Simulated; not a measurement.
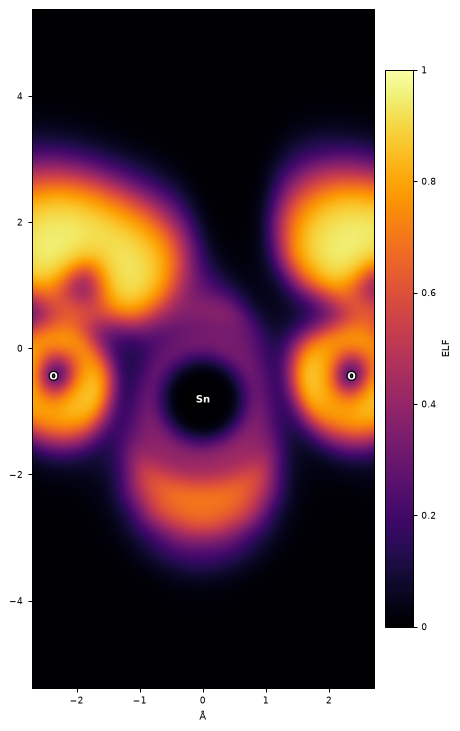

*Sn2SO2 (slab). Electron localisation function on the (100) plane of the calculation cell, a cut from vacuum to vacuum.*

A point of a scan over the structure, not its minimum; not relaxed (largest force 0.7 eV/Å); PAW files of the earlier set (soft_1); the program warned that a starting moment wasn't kept; spin-polarised, but the moments vanished.

Computed with an electronic-structure code, DFT PBE+D3(BJ), scalar-relativistic, plane waves, PAW.

```cif
data_structure
_symmetry_space_group_name_H-M 'P 1'
_symmetry_Int_Tables_number 1
_cell_length_a 4.7230
_cell_length_b 4.7230
_cell_length_c 16.2275
_cell_angle_alpha 90.000
_cell_angle_beta 90.000
_cell_angle_gamma 90.000
_cell_volume 361.98
loop_
_atom_site_label
_atom_site_type_symbol
_atom_site_fract_x
_atom_site_fract_y
_atom_site_fract_z
_atom_site_occupancy
Sn1 Sn 0.00000 0.00000 0.26891 1
Sn2 Sn 0.50000 0.50000 0.26891 1
O1 O 0.00000 0.50000 0.29133 1
O2 O 0.50000 0.00000 0.24650 1
S1 S 0.10000 0.60000 0.39212 1
```

### What does the map show?

The plane passes through Sn and O nuclei.
Atoms just off the plane (S, 0.5 Å away) can leave unmarked features too.
Sn–O (2.39 Å): the ELF is about 0.15 at the midpoint; no shared electron pair shows on this line.
The ELF also peaks beside S, away from the bonds: lone-pair regions.

Cost: the PBE+D3(BJ) relaxation behind this (5 atoms in its input) took 2.3 min of wall time on one thread of Arm Neoverse V2, with a peak memory of 0.6 GiB. Launch command: `dft run input.yaml --threads 1 --pin off --max-ram 3072MiB --backend cpu --events-out ev --progress --plain --runs-dir out`. The host was shared, so the time is rough. The program was a development build.
